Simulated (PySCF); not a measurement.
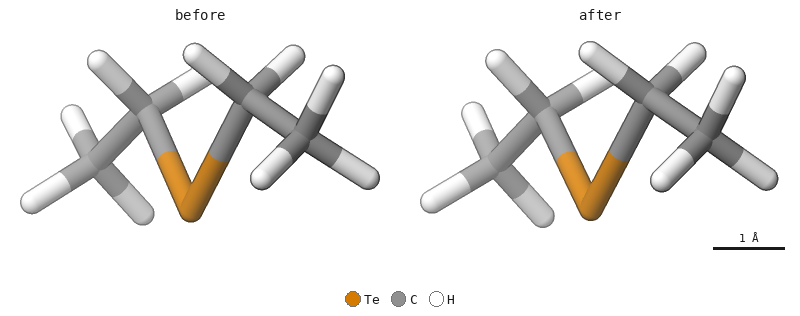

The structure of C4H10Te before (left) and after (right) a relaxation, at one scale.

The picture is a stick view, seen from a free direction.

The start comes from GFN2-xTB. Its atoms were then displaced at random by about 0.03 Å.

Method: PBE0-D3(BJ)/def2-SVP geometry optimisation, gas phase in PySCF. 

### Summarise the run.

An H atom moves most after the best rigid fit: 0.097 Å. By element the largest moves are H 0.097 Å, Te 0.081 Å, C 0.064 Å. Some distances before and after: C–Te 2.263 → 2.169 Å, C–Te 2.113 → 2.170 Å, C–H 1.047 → 1.099 Å, C–H 1.137 → 1.102 Å. Among the angles between lasting bonds that change: C–C–H 105.7° → 111.5°, H–C–H 102.0° → 107.7°, H–C–H 102.2° → 107.4°. After 4 geometry steps the energy has fallen by 7.94 kcal/mol.

Time and hardware: the PBE0-D3(BJ)/def2-SVP geometry optimisation behind this (15 atoms in its input) needed 72 s (wall time) on one thread of Arm Neoverse N1, with a peak memory of 0.47 GiB. The host was shared with other jobs, which can slow a run.
